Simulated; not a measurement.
C₂H₃CaCl

The calculation's input:

```
crystal:
  periodic: [false, false, false]
  atoms:
    - {symbol: C, position_ang: [-0.881232, -0.601312, -0.556617]}
    - {symbol: C, position_ang: [-1.687628, -1.452709, 0.098508]}
    - {symbol: Ca, position_ang: [-1.603231, 1.085184, 0.848789]}
    - {symbol: Cl, position_ang: [-1.820329, 3.363018, 1.850495]}
    - {symbol: H, position_ang: [-0.315221, -1.056793, -1.369815]}
    - {symbol: H, position_ang: [-2.331418, -1.136507, 0.955011]}
    - {symbol: H, position_ang: [-1.834403, -2.517566, -0.087700]}
basis:
  gaussian: {orbitals: def2-TZVPD}
hamiltonian: {xc: pbe0}
output: {forces: true, orbitals: {seedname: orbitals}}
```

Command:

```sh
dft run input.yaml --threads 2 --pin off --max-ram 4350MiB --events-out events.jsonl --progress --plain --runs-dir runs
```

Geometry: B3LYP-D3(BJ)/6-311G**.

These are results of isolated molecule in a Gaussian basis; Kohn-Sham density functional theory, functional PBE0, not measurements.

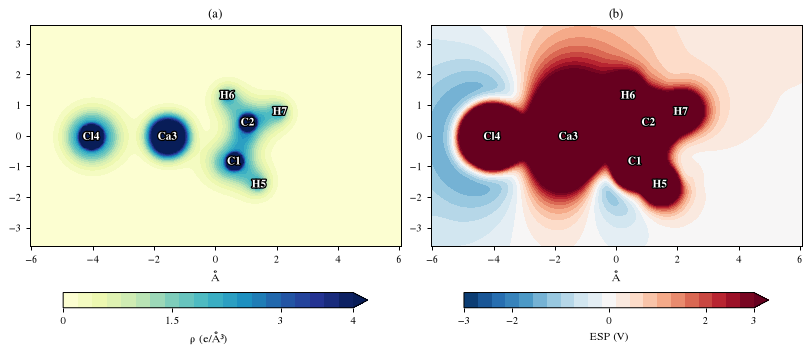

Figure 1. (a) electron density; (b) electrostatic potential on the molecular plane.

### What does the map show?

The plane passes through C, Ca, Cl and H nuclei. C–C (1.34 Å): ρ is about 2.3 e/Å³ halfway. C–Ca (2.31 Å): ρ at the midpoint is about 0.39 e/Å³. Ca–Cl (2.50 Å): the density is about 0.36 e/Å³ at the midpoint. C–H (1.09 Å): ρ at the midpoint is about 2 e/Å³. C–Ca (2.65 Å): ρ at the midpoint is about 0.19 e/Å³. In this plane, outside the dense part of the molecule, the potential is most negative (−1.5 V) near Cl4.

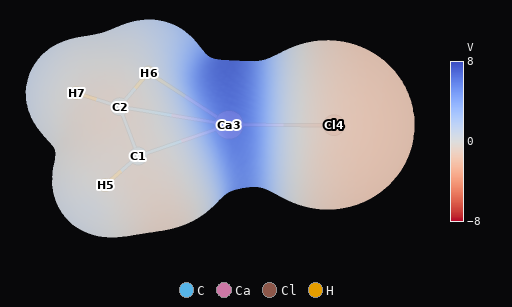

Figure 2. The electrostatic potential painted on the density surface at 0.002 e/bohr³, seen at a tilt; the colour scale runs from red (negative) to blue (positive).

### Where is the surface potential most negative and most positive?

The most negative region (about −1.5 V) lies over Cl4, the most positive (about +6.6 V) over Ca3.

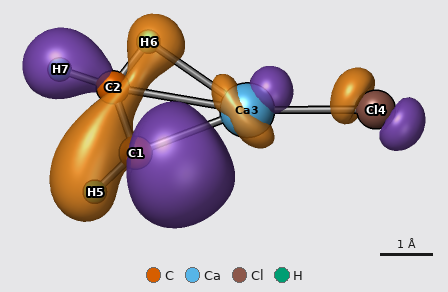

Figure 3. The HOMO at ±0.1 Å⁻³ᐟ² (orange and purple are the two phases), seen across its widest extent.

### Where does this orbital lie, and at what energy?

It lies mainly on C1 (about 55 %), Ca3 (about 15 %), C2 (about 10 %) and H5 (about 5 %); it is symmetric in the molecular plane (an in-plane orbital: σ, lone-pair or in-plane π type). Its energy is −6.63 eV.

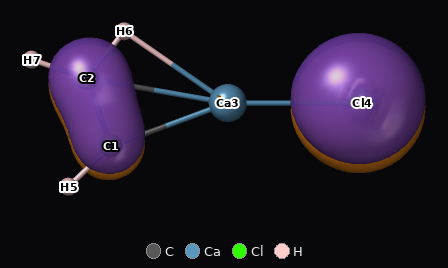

Figure 4. The HOMO−1 at ±0.1 Å⁻³ᐟ² (orange and purple are the two phases), seen across its widest extent.

### Where does this orbital lie, and at what energy?

By Hirshfeld shares it lies mainly on Cl4 (about 75 %), C2 (about 10 %) and C1 (about 10 %); it changes sign across the molecular plane (π type); π-bonding across C1–C2. Its energy is −7.85 eV.

The run behind this (7 atoms in its input) took 5.4 s (wall time) on 2 threads of Arm Neoverse V2. The host was shared, so the time is rough. The program was a development build.
